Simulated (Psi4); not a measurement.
# AlF3 (SMILES F[Al](F)F) at TPSSh/6-311+G(d,p)

What is the vertical singlet–triplet gap of AlF3 at TPSSh/6-311+G**? 

Program for the calculation: Psi4 1.11.

## 1. The system as given

AlF3: 4 atoms, total charge 0, spin state singlet. SMILES: `F[Al](F)F`. The coordinates come from a PBE0-D4/def2-TZVP relaxation.

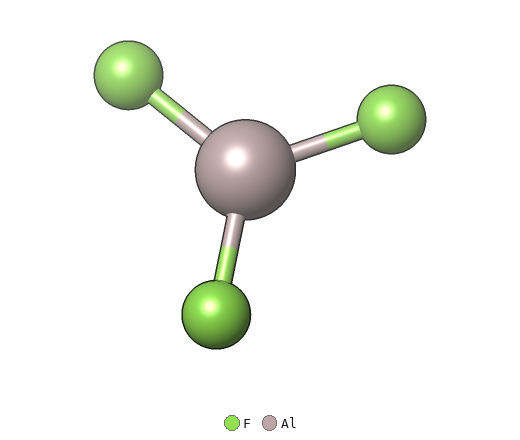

The structure, seen from a chosen angle (fluorine green, aluminium light grey).

## 2. Energy and forces at TPSSh/6-311+G(d,p)

alf3.py

```python
import psi4

psi4.set_memory(2200000000)
psi4.set_num_threads(1)
psi4.set_output_file('output.dat', False)

molecule = psi4.geometry("""
0 1
F      0.859410    -0.722590     1.180170
Al     0.000000    -0.000010     0.000000
F     -1.440740    -0.612530    -0.450110
F      0.581330     1.335130    -0.730040
symmetry c1
no_reorient
no_com
""")

psi4.set_options({
    'basis': '6-311+G**',
    'puream': True,
    'e_convergence': 1e-09,
    'd_convergence': 1e-08,
    'scf_type': 'pk',
    'dft_radial_points': 99,
    'dft_spherical_points': 590,
})

e_tot = psi4.gradient('tpssh')
print('gradient / Eh bohr^-1')
print(e_tot.np.round(6))
for k, v in sorted(psi4.core.scalar_variables().items()):
    print(f'{k:45s} {v:18.10f}')
```

Command:

```console
python alf3.py
```

output.dat:

```text
[...]
  Running in c1 symmetry.
[...]
  Nuclear repulsion =  159.600526153884999
[...]
  Multiplicity = 1
[...]
  Nalpha       = 20
  Nbeta        = 20
[...]
    Number of basis functions: 96
[...]
   @RKS iter   1:  -542.03542635582301   -5.83469e-01   9.28945e-03 DIIS/ADIIS
[...]
   @RKS iter  10:  -542.26893147137707   -1.13687e-12   4.58088e-10 DIIS
[...]
    Orbital Energies [Eh]
    ---------------------
    Doubly Occupied:
       1A    -55.977372     2A    -24.596888     3A    -24.596886
       4A    -24.596883     5A     -4.154412     6A     -2.702484
       7A     -2.696829     8A     -2.696829     9A     -1.168339
      10A     -1.156456    11A     -1.156455    12A     -0.495937
      13A     -0.454537    14A     -0.454536    15A     -0.432756
      16A     -0.420983    17A     -0.420983    18A     -0.413633
      19A     -0.413632    20A     -0.394712
[...]
  @RKS Final Energy:  -542.26893147137707
   => Energetics <=
    Nuclear Repulsion Energy =            159.6005261538849993
    One-Electron Energy =               -1073.9573976528179173
    Two-Electron Energy =                 417.4983706929165237
    DFT Exchange-Correlation Energy =     -45.4104306653606571
    Empirical Dispersion Energy =           0.0000000000000000
    VV10 Nonlocal Energy =                  0.0000000000000000
    Total Energy =                       -542.2689314713770727
[...]
 Multipole Moments:
 ------------------------------------------------------------------------------------
     Multipole            Electronic (a.u.)      Nuclear  (a.u.)        Total (a.u.)
 ------------------------------------------------------------------------------------
 L = 1.  Multiply by 2.5417464519 to convert [e a0] to [Debye]
 Dipole X            :         -0.0000004            0.0000000           -0.0000004
 Dipole Y            :          0.0000349           -0.0000756           -0.0000407
 Dipole Z            :         -0.0003627            0.0003402           -0.0000226
 Magnitude           :                                                    0.0000465
[...]
  -Total Gradient:
     Atom            X                  Y                   Z
    ------   -----------------  -----------------  -----------------
       1       -0.010330186133     0.008640769326    -0.014147615917
       2        0.000000742734     0.000000473434    -0.000001258139
       3        0.017302233700     0.007372655676     0.005392124654
       4       -0.006933332377    -0.015975217074     0.008750738794
[...]
```

The script printed:

```text
gradient / Eh bohr^-1
[[-1.0330e-02  8.6410e-03 -1.4148e-02]
 [ 1.0000e-06  0.0000e+00 -1.0000e-06]
 [ 1.7302e-02  7.3730e-03  5.3920e-03]
 [-6.9330e-03 -1.5975e-02  8.7510e-03]]
CURRENT ENERGY                                   -542.2689314714
CURRENT REFERENCE ENERGY                         -542.2689314714
DD SOLVATION ENERGY                                 0.0000000000
DFT FUNCTIONAL TOTAL ENERGY                      -542.2689314714
DFT TOTAL ENERGY                                 -542.2689314714
DFT VV10 ENERGY                                     0.0000000000
DFT XC ENERGY                                     -45.4104306654
GRID ELECTRONS ALPHA                               19.9999997644
GRID ELECTRONS BETA                                19.9999997644
GRID ELECTRONS TOTAL                               39.9999995288
NUCLEAR REPULSION ENERGY                          159.6005261539
ONE-ELECTRON ENERGY                             -1073.9573976528
PCM POLARIZATION ENERGY                             0.0000000000
PE ENERGY                                           0.0000000000
SCF ITERATION ENERGY                             -542.2689314714
SCF ITERATIONS                                     10.0000000000
SCF TOTAL ENERGY                                 -542.2689314714
TWO-ELECTRON ENERGY                               417.4983706929
XC GRID RADIAL POINTS                              99.0000000000
XC GRID SPHERICAL POINTS                          590.0000000000
XC GRID TOTAL POINTS                           227432.0000000000
```

It took 56 s on 1 thread of Intel Xeon at 2.50GHz (Skylake/Cascade Lake), shared host; peak memory 0.93 GiB.

## 3. The triplet

alf3_ase.py

```python
import numpy as np
from ase.calculators.psi4 import Psi4
from ase import Atoms

a = Atoms(['F', 'Al', 'F', 'F'], positions=[
    [0.859410, -0.722590, 1.180170],
    [0.000000, -0.000010, 0.000000],
    [-1.440740, -0.612530, -0.450110],
    [0.581330, 1.335130, -0.730040],
])
calc = Psi4(atoms=a, method='tpssh', basis='6-311+G**', memory='2200MB', num_threads=1, charge=0, multiplicity=3, label='calc', reference='uks')
calc.psi4.set_options({'puream': True, 'e_convergence': 1e-09, 'd_convergence': 1e-08, 'scf_type': 'pk', 'dft_radial_points': 99, 'dft_spherical_points': 590, 'maxiter': 100})
a.calc = calc

forces = a.get_forces()
print(f'energy: {a.get_potential_energy():.6f} eV')
print('forces / eV A^-1')
print(np.round(forces, 5))
```

Command:

```console
python alf3_ase.py
```

calc.dat:

```text
[...]
  Running in c1 symmetry.
[...]
  Nuclear repulsion =  159.600526153884999
[...]
  Multiplicity = 3
[...]
  Nalpha       = 21
  Nbeta        = 19
[...]
    Number of basis functions: 96
[...]
   @UKS iter   1:  -541.87893183561437   -4.26952e-01   6.31657e-03 DIIS/ADIIS
[...]
   @UKS iter  13:  -541.98504225089459   -4.54747e-13   3.22681e-09 DIIS
[...]
   @S^2 Observed:                2.005555128E+00
[...]
    Orbital Energies [Eh]
    ---------------------
    Alpha Occupied:
       1A    -55.962987     2A    -24.676595     3A    -24.676594
       4A    -24.676592     5A     -4.141489     6A     -2.686052
       7A     -2.686052     8A     -2.684339     9A     -1.239603
      10A     -1.229255    11A     -1.229254    12A     -0.552176
      13A     -0.522794    14A     -0.522793    15A     -0.502772
      16A     -0.502771    17A     -0.489891    18A     -0.487046
      19A     -0.469982    20A     -0.469982    21A     -0.139844
    Alpha Virtual:
      22A     -0.067503    23A      0.005662    24A      0.005663
      25A      0.030395    26A      0.034345    27A      0.089497
[...]
  @UKS Final Energy:  -541.98504225089459
   => Energetics <=
    Nuclear Repulsion Energy =            159.6005261538849993
    One-Electron Energy =               -1072.1983216643507149
    Two-Electron Energy =                 415.8728864491428681
    DFT Exchange-Correlation Energy =     -45.2601331895717465
    Empirical Dispersion Energy =           0.0000000000000000
    VV10 Nonlocal Energy =                  0.0000000000000000
    Total Energy =                       -541.9850422508945940
[...]
 Multipole Moments:
 ------------------------------------------------------------------------------------
     Multipole            Electronic (a.u.)      Nuclear  (a.u.)        Total (a.u.)
 ------------------------------------------------------------------------------------
 L = 1.  Multiply by 2.5417464519 to convert [e a0] to [Debye]
 Dipole X            :         -0.0000302           -0.0000000           -0.0000302
 Dipole Y            :          0.0000436           -0.0000037            0.0000398
 Dipole Z            :          0.0000490           -0.0000019            0.0000471
 Magnitude           :                                                    0.0000687
[...]
  -Total Gradient:
     Atom            X                  Y                   Z
    ------   -----------------  -----------------  -----------------
       1       -0.038159560226     0.032038931328    -0.052366337766
       2       -0.000001319477     0.000005636601     0.000003297939
       3        0.063960411333     0.027205801300     0.019968749063
       4       -0.025759333316    -0.059211669606     0.032388759780
[...]
```

Standard output:

```text
energy: -14748.164204 eV
forces / eV A^-1
[[ 1.96224e+00 -1.64751e+00  2.69279e+00]
 [ 7.00000e-05 -2.90000e-04 -1.70000e-04]
 [-3.28898e+00 -1.39898e+00 -1.02683e+00]
 [ 1.32460e+00  3.04479e+00 -1.66550e+00]]
```

It took 1.8 min on 1 thread of Intel Xeon at 2.50GHz (Skylake/Cascade Lake), shared host; peak memory 0.94 GiB.

## 4. What came out

Level: TPSSh/6-311+G**.

```
                                        quantity          value
                           singlet: total energy  -542.26893 Eh
                          singlet: dipole moment         0.00 D
                            singlet: HOMO energy      -10.74 eV
                            singlet: LUMO energy       -2.08 eV
                          singlet: HOMO–LUMO gap        8.66 eV
               singlet: largest force on an atom     1.006 eV/Å
                           triplet: total energy  -541.98504 Eh
                          triplet: dipole moment         0.00 D
     triplet: HOMO energy (highest over α and β)       -3.81 eV
                                   triplet: ⟨S²⟩          2.006
               triplet: largest force on an atom     3.719 eV/Å
vertical energy of the triplet above the singlet       7.725 eV
```

What this shows: At this shape the triplet lies 7.73 eV (178 kcal/mol) above the singlet. The largest force (singlet) is 1.01 eV/Å: the shape isn't a stationary point for this species at this level.
